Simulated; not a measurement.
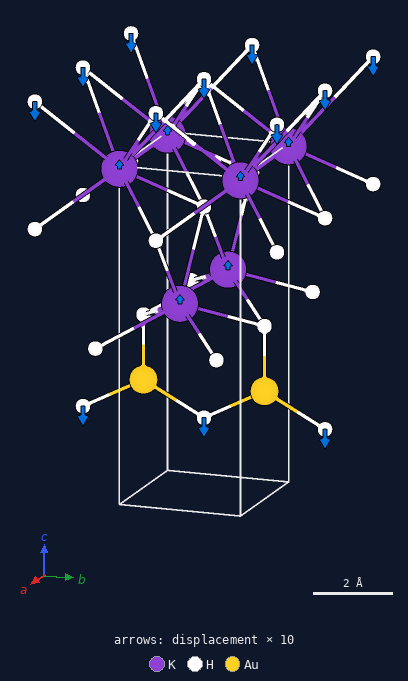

This is a relaxation of solid K$_{2}$H$_{3}$Au (built on the Sc2Ga3Cu-25 type type). The starting structure is drawn; blue arrows show the displacements (the part carried along by the change of the cell is left out), 10 times their true length.

A ball-and-stick model of the cell of the calculation, seen slightly off an axis.

Method: DFT, r2SCAN+rVV10, plane waves, PAW.

Input
```yaml
crystal:
  lattice:
    - [3.5531395235, 0.0, 0.0]
    - [0.0, 3.2862273948, 0.0]
    - [0.0, 0.0, 8.9364008666]
  atoms:
    - { symbol: K, position: [0.0, 0.0, -0.0085046285] }
    - { symbol: K, position: [0.0, 0.5, 0.6098836158] }
    - { symbol: H, position: [0.5, 0.5, 0.8465655855] }
    - { symbol: H, position: [0.5, 0.5, 0.2229711202] }
    - { symbol: H, position: [0.5, 0.0, 0.5107837844] }
    - { symbol: Au, position: [0.5, 0.0, 0.3183005126] }
kpoints:
  mp_grid: { grid: [6, 8, 4] }
hamiltonian:
  xc: r2scan
  dispersion: rvv10
scf:
  occupations: { method: fermi_dirac, width: 0.03 }
relax:
  f_tol: 0.01
  cell: {}
  max_steps: 120
```

Run as
```bash
dft run input.yaml --threads 2 --pin off --max-ram 2211MiB --backend cpu --events-out ev --progress --plain --runs-dir out
```

> Which element moves most?

Hydrogen: up to 0.054 Å, against 0.026 Å for potassium.

> Describe the change and its energy.

The atom that moves furthest relative to the cell is H4 (0.054 Å along −c). Largest moves by element: H 0.054 Å, K 0.026 Å, Au 0.002 Å. The drawn cell changes as follows: a 3.553 → 3.551 Å (−0.1 %), b 3.286 → 3.252 Å (−1.0 %), c 8.936 → 8.974 Å (+0.4 %); the volume changes by −0.7 %. Among the contacts that change: K1–H4 3.184 → 3.128 Å, K1–K1 3.286 → 3.252 Å, H4–Au6 1.851 → 1.864 Å, K2–H3 2.762 → 2.754 Å. Among the angles between lasting bonds that change: H4–Au6–H4 125.2° → 121.5°, Au6–H4–Au6 125.2° → 121.5°. The space group stays Pmm2 (No. 25). After 4 accepted moves (5 points after the start) the energy has fallen by 0.6 meV per atom. The largest force component goes from 0.086 to 0.0013 eV/Å. The pressure goes from 0.09 to −0.01 GPa. The SCF was repeated once at an unchanged geometry on a basis and grid sized afresh for the cell, which shifted the energy by less than 0.05 meV per atom at most.

Timing: the r2SCAN+rVV10 relaxation behind this (6 atoms in its input) took 1.9 min of wall time on 2 threads of Arm Neoverse V1, with a peak memory of 0.67 GiB. The host was shared, so the time is rough. The program was a development build.
